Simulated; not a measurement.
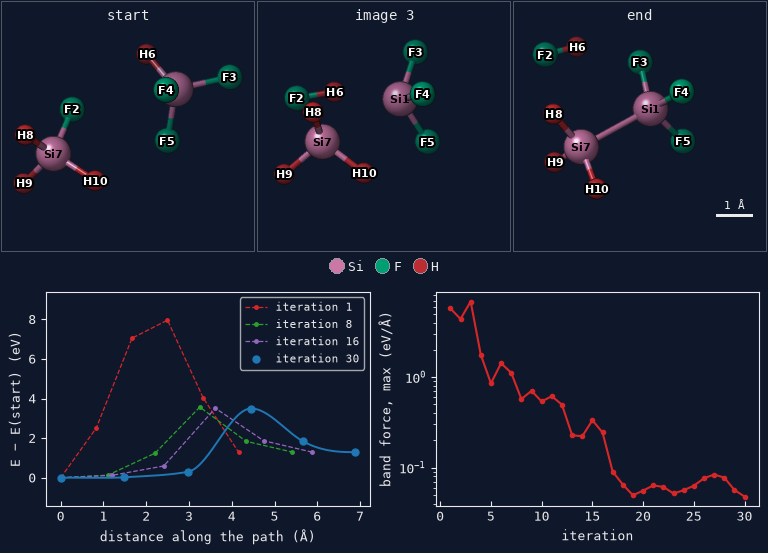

A nudged-elastic-band calculation for Si$_{2}$H$_{4}$F$_{4}$, made up at the start of SiHF3 and SiH₃F. Images are numbered from 0 (start) to 5 (end). The plot follows the band through its iterations. A ball-and-stick model, seen from a free direction.

The calculation used an electronic-structure code, RKS BHLYP-D4/def2-SVP.

Input file:
```yaml
crystal:
  periodic: [false, false, false]
  atoms:
    - {symbol: Si, position_ang: [-0.932965, -1.779603, -0.157867]}
    - {symbol: F, position_ang: [1.254402, 0.264447, -0.157730]}
    - {symbol: F, position_ang: [-2.052692, -2.888926, -0.165432]}
    - {symbol: F, position_ang: [-0.956202, -1.101113, 1.263681]}
    - {symbol: F, position_ang: [-1.338869, -0.697467, -1.228130]}
    - {symbol: H, position_ang: [0.363025, -2.379348, -0.454128]}
    - {symbol: Si, position_ang: [0.972225, 1.815987, 0.158418]}
    - {symbol: H, position_ang: [1.734914, 2.173788, 1.376303]}
    - {symbol: H, position_ang: [1.437826, 2.604062, -1.005739]}
    - {symbol: H, position_ang: [-0.481563, 1.988174, 0.370523]}
basis:
  gaussian: {orbitals: def2-SVP}
hamiltonian: {xc: {name: BHLYP}, dispersion: d4}
neb:
  images: 4
  climbing: true
  max_iterations: 40
  initial_path: idpp
  final_atoms:
    - {symbol: Si, position_ang: [-1.055247, -0.667458, 0.040596]}
    - {symbol: F, position_ang: [2.410056, -0.866535, -0.482947]}
    - {symbol: F, position_ang: [-0.078090, -1.892689, -0.291234]}
    - {symbol: F, position_ang: [-1.793641, -1.068592, 1.378381]}
    - {symbol: F, position_ang: [-2.137473, -0.668706, -1.110313]}
    - {symbol: H, position_ang: [1.744949, -1.511767, -0.490561]}
    - {symbol: Si, position_ang: [0.077176, 1.361803, 0.210278]}
    - {symbol: H, position_ang: [1.061827, 1.269416, 1.312152]}
    - {symbol: H, position_ang: [0.723624, 1.659061, -1.088134]}
    - {symbol: H, position_ang: [-0.953081, 2.385466, 0.521682]}
```

Launched with:
```bash
dft run in.yaml --threads 8 --pin off --events-out ev --progress --plain --max-ram 19148MiB
```

> Judge this run.

The run is converged, with reservations. The band converged in 30 iterations. The largest component of the band force went from 5.7 to 0.048 eV/Å. The climbing image converged on the top of the path. The largest force component is 0.97 eV/Å at the start and 0.58 eV/Å at the end; unless such forces sit on atoms held in place, that end is no minimum, and the barrier measured from it can be far off. The first iteration put the highest image at 7.96 eV. The highest point, image 3, lies 3.49 eV above the start and 2.20 eV above the end; the end is at +1.30 eV relative to the start.

Limits of the set-up: the start holds two separate molecules, 2.8 Å apart at their closest, whose relative position is a soft coordinate.

The run took 3.4 min on 8 threads of Arm Neoverse N1, on a shared host.
